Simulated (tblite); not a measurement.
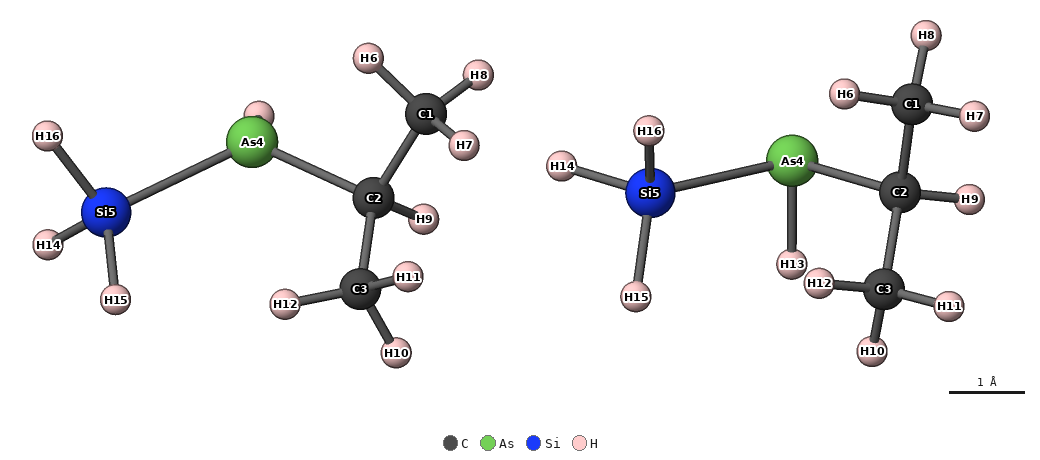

Two geometries of C₃H₁₁AsSi, drawn at one scale. One is the start of a relaxation, the other its converged end. Style: ball-and-stick. Shown at a tilt.

Theory: GFN2-xTB geometry optimisation, gas phase in tblite 0.8.0. 

> Which one is relaxed?

The right one is the relaxed one. The largest move after the best rigid fit is that of H13, 2.00 Å. Largest moves by element: H 2.00 Å, As 0.77 Å, C 0.49 Å, Si 0.42 Å. Near-neighbour distances that change, for instance: C2–As4 1.936 → 2.009 Å, As4–H13 1.572 → 1.510 Å, As4–Si5 2.265 → 2.325 Å, C3–H11 1.128 → 1.091 Å. Bond angles that change, for instance: Si5–As4–H13 115.0° → 92.7°, C2–As4–H13 114.0° → 94.3°, C2–As4–Si5 116.9° → 100.6°. Among other motions, groups turn about C2–C3 by about 55°, C1–C2 by about 40°. The energy falls by 38.4 kcal/mol in 132 geometry steps.

Time and hardware: the GFN2-xTB geometry optimisation behind this (16 atoms in its input) took 0.85 s of wall time on one thread of Arm Neoverse V1, with a peak memory of 0.18 GiB. The host was shared with other jobs, which can slow a run.
